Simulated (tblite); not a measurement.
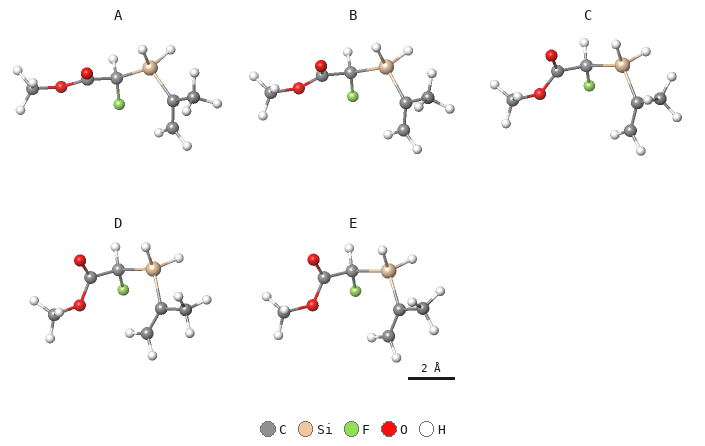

5 geometries from one relaxation of C6H11FO2Si, in shuffled order. A ball-and-stick model, seen from a free direction.

The calculation used GFN2-xTB geometry optimisation, gas phase (tblite). 

Q: Put them in the order of the run, from the start to the converged end.

A: A, B, C, E, D. They are steps 0, 38, 49, 66, 112, at +17.9 kcal/mol, +5.06 kcal/mol, +3.78 kcal/mol, +1.39 kcal/mol relative to the last. The atom that moves furthest after the best rigid fit is an H atom (1.62 Å). By element the largest moves are H 1.62 Å, C 1.28 Å, O 1.17 Å, F 1.15 Å, Si 0.34 Å. Among the contacts that change: C–Si 1.845 → 1.938 Å, C–O 1.402 → 1.333 Å, C–O 1.250 → 1.207 Å, C–H 1.134 → 1.092 Å. Bond angles that change, for instance: C–Si–H 113.5° → 106.0°, O–C–H 112.6° → 106.1°, H–C–H 104.5° → 110.5°. Among other motions, groups turn about C–C by about 65°, C–O by about 50°, C–C by about 50°. The energy falls by 17.9 kcal/mol in 112 geometry steps.

The GFN2-xTB geometry optimisation behind this (21 atoms in its input) needed 1.9 s on one thread of Arm Neoverse N1, with a peak memory of 0.18 GiB. The host was shared with other jobs, which can slow a run.
